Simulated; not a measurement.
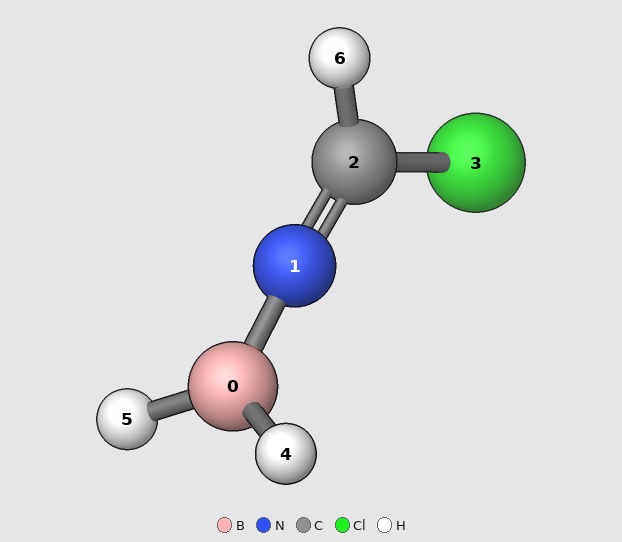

The picture shows the input geometry. Atoms are numbered from 0, in the order of the input.

Input file:

```yaml
crystal:
  periodic: [false, false, false]
  atoms:
    - {symbol: B, position_ang: [-0.196794, 1.329311, -0.177313]}
    - {symbol: N, position_ang: [-0.115287, -0.014285, 0.028246]}
    - {symbol: C, position_ang: [0.038659, -1.219328, 0.190143]}
    - {symbol: Cl, position_ang: [1.553074, -2.043321, -0.082352]}
    - {symbol: H, position_ang: [-0.512863, 1.724755, -1.260279]}
    - {symbol: H, position_ang: [0.031185, 2.063831, 0.737864]}
    - {symbol: H, position_ang: [-0.736774, -1.908965, 0.517890]}
basis:
  gaussian: {orbitals: "6-31G*"}
hamiltonian: {xc: {name: PBE}, dispersion: d3bj}
md: {timestep: 1 fs, n_steps: 30, ensemble: nvt_langevin, temperature: 300, initial_velocities: maxwell_boltzmann, friction: 0.01, seed: 309}
```

It was started with:

```sh
dft run in.yaml --threads 2 --pin off --events-out ev --progress --plain --max-ram 4352MiB
```

Output (its end):

```
mean field -15764.59872841 eV, -579.3383176401 hartree, gradient 3.3e-5 eV, S^2 0.000000; 1 other end points of the search recorded, 0 dependent functions left out
the calculation of the forces begins
reference -15764.59875394 eV, -579.3383185784 hartree; 19, 19 occupied and 51, 51 virtual orbitals, 843 factors
md step    30: t =    30.00 fs  T =    93.4 K  F+E_penalty+E_count = -15764.72187219 eV  E_kin = 0.084544 eV  (28 SCF iters, 3 dispersion substeps)
Total energy: -15764.72189772 eV, -579.3428440289 hartree
Atom 0 at    -0.289916     1.313798    -0.156466 Å, force    -0.116923     1.270712     0.569135 eV/Å
Atom 1 at    -0.152940     0.008810     0.093632 Å, force    -0.288826    -1.798752    -0.251706 eV/Å
Atom 2 at    -0.023984    -1.207272     0.223213 Å, force     1.457419    -1.385424     0.847614 eV/Å
Atom 3 at     1.638025    -2.059096    -0.123403 Å, force    -1.060830     0.536686     0.210739 eV/Å
Atom 4 at    -0.485529     1.759164    -1.211963 Å, force    -0.322661     0.185810    -1.045844 eV/Å
Atom 5 at    -0.258122     2.009992     0.796804 Å, force     0.282734     0.550373     0.471045 eV/Å
Atom 6 at    -0.645712    -1.960941     0.773215 Å, force     0.049088     0.640595    -0.800983 eV/Å
Dipole moment:    -0.325660    -0.048742     0.131087 e Å
```

The calculation finished and met its thresholds.

The calculation behind this (7 atoms in its input) took 20 s on 2 threads of Intel Xeon Platinum 8559C. The host was shared, so the time is rough. The program was a development build.
